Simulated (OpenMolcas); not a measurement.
# One shape, several levels: C3H3 (propargyl radical)

Aim: a comparison of 6 runs (UHF/3-21G, UHF/def2-SVP, UB3LYP/6-31G*, UBLYP/cc-pVDZ, UPBE0/def2-SVP, ROCCSD/def2-SVP) of C3H3 (propargyl radical). 

Program for the calculation: OpenMolcas 26.06.

1 further run of the same task is left out (set aside as unsound or not needed).

## (1) The system as given

C3H3 has 6 atoms, charge 0, and is taken as a doublet. As SMILES, `[CH]=C=C`. Geometry: relaxed at GFN2-xTB.

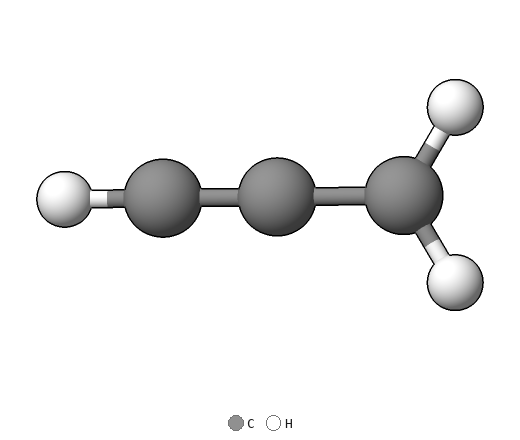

The structure, seen from a chosen angle (carbon grey, hydrogen white).

## (2) Energy and forces at UHF/3-21G (run 1)

job.input

```
* C3H3 Hartree-Fock
>>> EXPORT MOLCAS_PRINT=2

&GATEWAY
  BasLib
  $CurrDir
  Coord
  6
  angstrom
  C       -1.292660      -0.369350      -0.657880
  C       -0.239960      -0.068180      -0.121770
  C        0.927500       0.266680       0.472090
  H       -2.197040      -0.631850      -1.119050
  H        1.851370       0.231880      -0.076190
  H        0.950790       0.570810       1.502800
  Basis
  3-21G
  Group
  NoSym

&SEWARD

&SCF
  UHF
  Spin
  2
  Thresholds
  1e-10 1e-07 1e-07 1e-05
  PrOrbitals
  0

&ALASKA
```

The basis set 3-21G is read from a file made from the Basis Set Exchange's data (not shown).

Started as:

```sh
export MOLCAS_MEM=1860
pymolcas job.input > job.log
```

Standard output:

```text
--- Start Module: gateway ---
[...]
--- Stop Module: gateway /rc=_RC_ALL_IS_WELL_ ---
[...]
      Basis functions           33
[...]
--- Start Module: scf ---
[...]
       Convergence after  20 Iterations
[...]
::    Total SCF energy                               -114.6139347920
[...]
      Total spin, S                                     0.6154015663
[...]
      Total electronic charge=   21.000000
      Total            charge=   -0.000000
[...]
      Dipole Moment (debye):
      Origin of the operator (angstrom)=   -0.1705   -0.0481   -0.0866
                   X=  1.0160E-01               Y=  2.3501E-02               Z=  5.0768E-02           Total=  1.1598E-01
      Quadrupole Moment (debye*angstrom):
[...]
--- Stop Module: scf /rc=_RC_ALL_IS_WELL_ ---
--- Start Module: alaska ---
[...]
 *              Molecular gradients               *
 **************************************************
  Irreducible representation: a
 ------------------------------------------------------------------------------------------
                              X                       Y                       Z
 ------------------------------------------------------------------------------------------
  C1                3.78252444616578E-03    1.20001632277100E-03    1.96527188803053E-03
  C2                1.17020736214597E-02    3.28083065868379E-03    5.99560616950612E-03
  C3               -1.74655842078026E-02   -4.92404791437950E-03   -8.96843554258586E-03
  H4                2.52966507557151E-03    6.64192606210423E-04    1.25238628728219E-03
  H5                4.66105471474965E-04   -3.85608233324432E-04   -1.40843240119604E-03
  H6               -1.01478440685324E-03    1.64616560040964E-04    1.16360359897305E-03
 ------------------------------------------------------------------------------------------
--- Stop Module: alaska /rc=_RC_ALL_IS_WELL_ ---
[...]
```

Run time: 2.1 s. Hardware: 1 thread of Arm Neoverse V2, shared host; peak memory 0.37 GiB.

## (3) Energy and forces at UHF/def2-SVP (run 2)

calc.inp

```
&GATEWAY
 BasLib
 $CurrDir
 BasisSet
 C.def2-SVP....
 C1 -1.292660 -0.369350 -0.657880 angstrom
 C2 -0.239960 -0.068180 -0.121770 angstrom
 C3 0.927500 0.266680 0.472090 angstrom
 End of Basis
 BasisSet
 H.def2-SVP....
 H4 -2.197040 -0.631850 -1.119050 angstrom
 H5 1.851370 0.231880 -0.076190 angstrom
 H6 0.950790 0.570810 1.502800 angstrom
 End of Basis

&SEWARD

&SCF
 UHF
 Spin
 2
 Thresholds
 1e-10 1e-07 1e-07 1e-05
 PrOrbitals
 1 2

&ALASKA
```

The basis set def2-SVP is read from a file made from the Basis Set Exchange's data (not shown).

Started as:

```sh
export MOLCAS_MEM=1860
pymolcas calc.inp > calc.log
```

Standard output:

```text
--- Start Module: gateway ---
[...]
--- Stop Module: gateway /rc=_RC_ALL_IS_WELL_ ---
[...]
      Basis functions           57
[...]
--- Start Module: scf ---
[...]
       Convergence after  20 Iterations
[...]
::    Total SCF energy                               -115.1657343598
[...]
      Total spin, S                                     0.5998670721
[...]
      Total electronic charge=   21.000000
      Total            charge=   -0.000000
[...]
      Dipole Moment (debye):
      Origin of the operator (angstrom)=   -0.1705   -0.0481   -0.0866
                   X=  1.1745E-01               Y=  2.8738E-02               Z=  5.8892E-02           Total=  1.3450E-01
      Quadrupole Moment (debye*angstrom):
[...]
--- Stop Module: scf /rc=_RC_ALL_IS_WELL_ ---
[...]
--- Start Module: alaska ---
[...]
 *              Molecular gradients               *
 **************************************************
  Irreducible representation: a
 ------------------------------------------------------------------------------------------
                              X                       Y                       Z
 ------------------------------------------------------------------------------------------
  C1               -1.55257361892058E-03   -4.07163468024940E-04   -7.59717418213235E-04
  C2                1.58478654374434E-02    4.50629099401922E-03    8.10181273912947E-03
  C3               -2.05091548304424E-02   -5.82805172697509E-03   -1.05122487979101E-02
  H4                1.25508537616419E-02    3.58926297690243E-03    6.36296125580804E-03
  H5               -5.46723651733672E-03   -6.20072506952729E-05    2.44444641259967E-03
  H6               -8.69754232394770E-04   -1.79833152523035E-03   -5.63725419141514E-03
 ------------------------------------------------------------------------------------------
--- Stop Module: alaska /rc=_RC_ALL_IS_WELL_ ---
[...]
```

Run time: 3.3 s. Hardware: 1 thread of Arm Neoverse V2, shared host; peak memory 0.39 GiB.

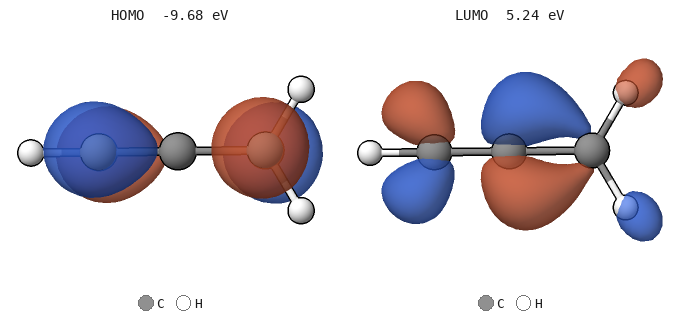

Frontier orbitals of this run (spin up), surfaces at ±0.2 Å^-3/2.

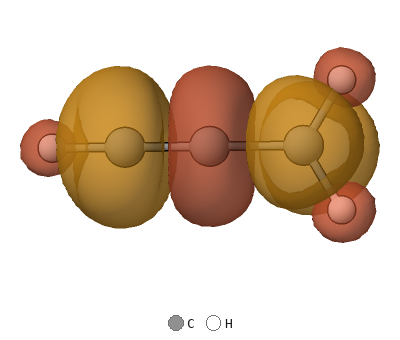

Spin density, surfaces at ±0.03 e/Å³.

## (4) Energy and gradient at UB3LYP/6-31G(d) (Cartesian functions) (run 3)

mol.xyz

```xyz
6

C     -1.292660    -0.369350    -0.657880
C     -0.239960    -0.068180    -0.121770
C      0.927500     0.266680     0.472090
H     -2.197040    -0.631850    -1.119050
H      1.851370     0.231880    -0.076190
H      0.950790     0.570810     1.502800
```

mol.input

```
&GATEWAY
  BasLib
  $CurrDir
  Coord
  mol.xyz
  Basis
  6-31Gs
  Group
  NoSym

&SEWARD
  GridInput
  Grid=UltraFine
  End of Grid

&SCF
  UHF
  Spin
  2
  KSDFT
  B3LYP
  Thresholds
  1e-10 1e-07 1e-07 1e-05
  PrOrbitals
  1

&ALASKA
```

The basis set 6-31G* is read from a file made from the Basis Set Exchange's data (not shown).

Started as:

```sh
export MOLCAS_MEM=1860
pymolcas mol.input > mol.log
```

Standard output:

```text
--- Start Module: gateway ---
[...]
--- Stop Module: gateway /rc=_RC_ALL_IS_WELL_ ---
[...]
      Basis functions           51
[...]
--- Start Module: scf ---
[...]
       Convergence after  17 Iterations
[...]
::    Total KS-DFT energy                            -116.0003888046
[...]
      Total spin, S                                     0.5106859800
[...]
      Total electronic charge=   21.000000
      Total            charge=   -0.000000
[...]
      Dipole Moment (debye):
      Origin of the operator (angstrom)=   -0.1705   -0.0481   -0.0866
                   X= -1.0555E-02               Y= -8.2536E-03               Z= -6.0470E-03           Total=  1.4700E-02
      Quadrupole Moment (debye*angstrom):
[...]
--- Stop Module: scf /rc=_RC_ALL_IS_WELL_ ---
[...]
--- Start Module: alaska ---
[...]
 *              Molecular gradients               *
 **************************************************
  Irreducible representation: a
 ------------------------------------------------------------------------------------------
                              X                       Y                       Z
 ------------------------------------------------------------------------------------------
  C1                4.77280475932673E-03    1.37348538610160E-03    2.44552174167989E-03
  C2               -1.21874850379244E-03   -3.71290024995474E-04   -5.72746201033647E-04
  C3               -6.54533562924708E-03   -1.83146496276620E-03   -3.40629220673838E-03
  H4                1.23715646435016E-02    3.55366251585321E-03    6.27874797609684E-03
  H5               -7.60846613835664E-03   -2.60889732587526E-04    2.75441013242217E-03
  H6               -1.77181913141639E-03   -2.46350318160149E-03   -7.49964144242909E-03
 ------------------------------------------------------------------------------------------
--- Stop Module: alaska /rc=_RC_ALL_IS_WELL_ ---
[...]
```

Wall time 19 s (1 thread of Arm Neoverse V2, shared host); peak memory 0.38 GiB.

Runs 4 to 5 aren't shown in full; the table further down has their settings and results.

## (5) The energy at ROCCSD/def2-SVP (run 6)

run.input

```
&GATEWAY
  BasLib
  $CurrDir
  Coord
  6
  angstrom
  C       -1.292660      -0.369350      -0.657880
  C       -0.239960      -0.068180      -0.121770
  C        0.927500       0.266680       0.472090
  H       -2.197040      -0.631850      -1.119050
  H        1.851370       0.231880      -0.076190
  H        0.950790       0.570810       1.502800
  Basis
  def2-SVP
  Group
  NoSym

&SEWARD

&SCF
  UHF
  Spin
  2
  Thresholds
  1e-10 1e-07 1e-07 1e-05
  PrOrbitals
  1 1

&RASSCF
  FileOrb
  $Project.UnaOrb
  Spin
  2
  Nactel
  1 0 0
  Inactive
  10
  Ras2
  1
  OutOrbitals
  Canonical
  OrbListing
  Nothing

&MOTRA
  JobIph
  Frozen
  3

&CCSDT
  CCSD
  Iterations
  80
  Accuracy
  1e-08
  Extrapolation
  5 4
```

The basis set def2-SVP is read from a file made from the Basis Set Exchange's data (not shown).

Started as:

```sh
export MOLCAS_MEM=1860
pymolcas run.input > run.log
```

Standard output:

```text
--- Start Module: gateway ---
[...]
--- Stop Module: gateway /rc=_RC_ALL_IS_WELL_ ---
[...]
      Basis functions           57
[...]
       Convergence after  20 Iterations
[...]
::    Total SCF energy                               -115.1657343598
[...]
      Total spin, S                                     0.5998670721
[...]
      Number of active orbitals                  1
[...]
      Spin quantum number                      0.5
[...]
      Active orbitals                            1
[...]
      Number of CSFs                             1
[...]
      Number of root(s) required                 1
[...]
      Convergence after 14 iterations
[...]
      printout of CI-coefficients larger than  0.05 for root  1
      energy=    -115.148410
      conf/sym  1     Coeff  Weight
             1  u   1.00000 1.00000
      Natural orbitals and occupation numbers for root  1
      sym 1:   1.000000
      ************************************************************************************************************************
      *                                                    Final results                                                     *
[...]
::    RASSCF root number  1 Total energy:   -115.14840999
[...]
      Total electronic charge=   21.000000
      Total            charge=   -0.000000
[...]
      Dipole Moment (debye):
      Origin of the operator (angstrom)=   -0.1705   -0.0481   -0.0866
                   X=  2.8912E-01               Y=  7.7602E-02               Z=  1.4629E-01           Total=  3.3319E-01
      Quadrupole Moment (debye*angstrom):
[...]
--- Start Module: motra ---
[...]
      *** WARNING: Default frozen orbitals is overwritten by user input.
      *** Default values:   3
[...]
--- Stop Module: motra /rc=_RC_ALL_IS_WELL_ ---
--- Start Module: ccsdt ---
[...]
      Convergence after                    17  Iterations
      Total energy (diff) :    -115.55161029      -0.00000001
[...]
--- Stop Module: ccsdt /rc=_RC_ALL_IS_WELL_ ---
[...]
```

Run time: 9 s. Hardware: 1 thread of Arm Neoverse V2, shared host; peak memory 0.39 GiB.

## (6) Overview of the runs

| run | level | Cartesian functions | integration grid | energy (Eh) | dipole moment (D) | HOMO energy (eV) | LUMO energy (eV) | wall time |
| --- | --- | --- | --- | --- | --- | --- | --- | --- |
| 1 | UHF/3-21G | no | – | -114.613935 | 0.12 | -9.63 | 2.96 | 2.1 s |
| 2 | UHF/def2-SVP | no | – | -115.165734 | 0.13 | -9.68 | 2.55 | 3.3 s |
| 3 | UB3LYP/6-31G* (Cartesian functions) | yes | UltraFine | -116.000389 | 0.01 | -5.66 | -2.26 | 19 s |
| 4 | UBLYP/cc-pVDZ (RICD fitting, C-PCM methylenechloride) | no | – | -115.954831 | 0.05 | -4.68 | -3.25 | 7.8 s |
| 5 | UPBE0/def2-SVP | no | UltraFine | -115.767811 | 0.10 | -6.28 | -2.26 | 19 s |
| 6 | ROCCSD/def2-SVP | no | – | -115.551610 | – | – | – | 9 s |

## (7) Results

| quantity | value |
| --- | --- |
| run 6: total energy | -115.55161 Eh |

In words: Over runs 1, 2, 3, 4, 5 the dipole moment (its size) runs from 0.01 D (UB3LYP/6-31G*) to 0.13 D (UHF/def2-SVP). The two ends differ in method and basis. The two dipoles point in opposite directions. Totals of different functionals can't be ranked against each other. Spin contamination of the reference: run 1 ⟨S²⟩ = 0.99, run 2 ⟨S²⟩ = 0.96. All runs together took 60 s, the longest 19 s.
